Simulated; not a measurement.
```yaml
atoms:
  - { symbol: C, position_ang: [-0.1336, -1.2439, -2.3003] }
  - { symbol: In, position_ang: [1.4518, -1.1904, 0.7242] }
  - { symbol: O, position_ang: [-0.6501, -1.1608, 0.5227] }
  - { symbol: O, position_ang: [-1.0201, -0.3225, -1.8571] }
  - { symbol: O, position_ang: [1.1971, -1.0084, -1.7940] }
  - { symbol: H, position_ang: [-1.2221, -1.2928, 1.2853] }
  - { symbol: H, position_ang: [-0.3552, -2.2724, -1.9627] }
  - { symbol: H, position_ang: [-0.0924, -1.2202, -3.4036] }
  - { symbol: H, position_ang: [-1.1172, -0.5280, -0.8822] }
  - { symbol: H, position_ang: [1.4677, -0.1332, -2.1045] }
```

Geometry: PBE0-D4/def2-SVP; core potentials replace the inner electrons of In.

Theory: isolated molecule in a Gaussian basis; Kohn-Sham density functional theory, functional PBE0.

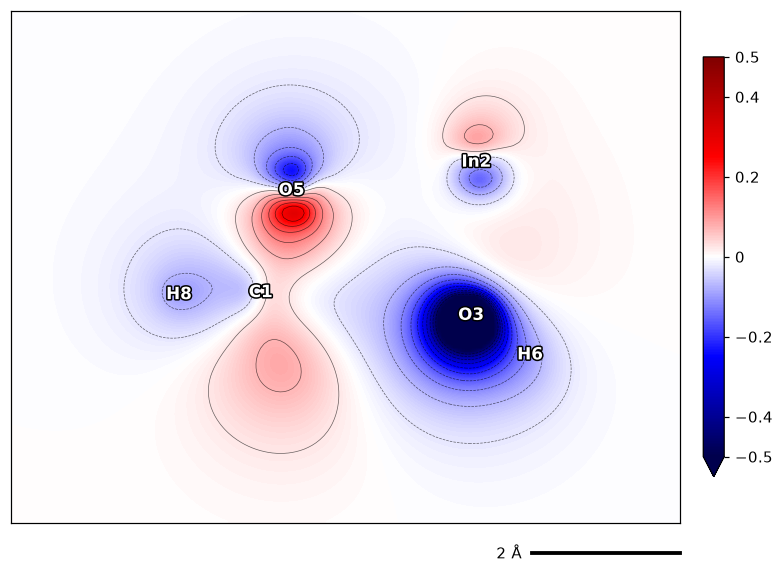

CH₅InO₃. The HOMO−1 on the plane of atoms O5, C1 and H8 (values in Å⁻³ᐟ²; the overall sign is arbitrary).

Q: What is the character of this orbital?

A: Its weight (Hirshfeld) is mainly on O3 (about 65 %) and O4 (about 15 %). Its energy is −8.09 eV.

The run behind this (10 atoms in its input) needed 9 s on 2 threads of Arm Neoverse V2. Launch command: `dft run input.yaml --threads 2 --pin off --max-ram 5220MiB --events-out events.jsonl --progress --plain --runs-dir runs`. The host was shared, and the program was a development build.
